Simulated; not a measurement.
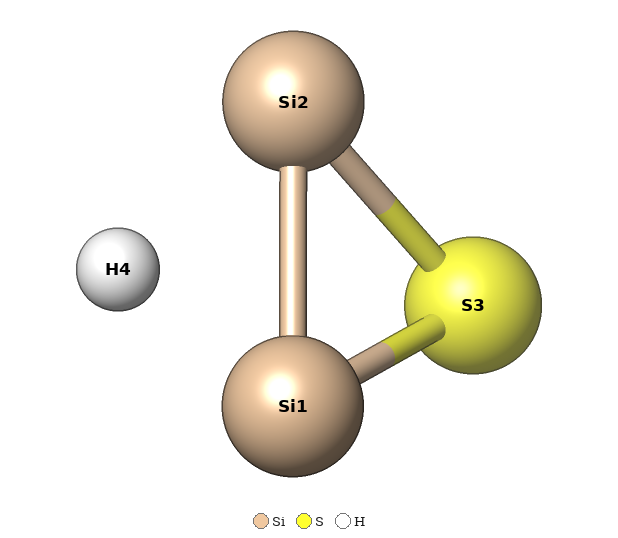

The atoms are numbered. Charge −1, singlet. The computed structure is the end point of a PBE0-D4/def2-TZVPD optimisation. No frequency run is at hand to confirm it as a minimum.

What are the angles Si2–Si1–S3, Si1–S3–Si2?

```json
{"angle": "Si2–Si1–S3", "degrees": "59.8"}
{"angle": "Si1–S3–Si2", "degrees": "60.3"}
```

Timing: the PBE0-D4/def2-TZVPD run behind this (4 atoms in its input) needed 17 s of wall time on 2 threads of Intel Xeon Platinum 8259CL. The host was shared, and the program was a development build.
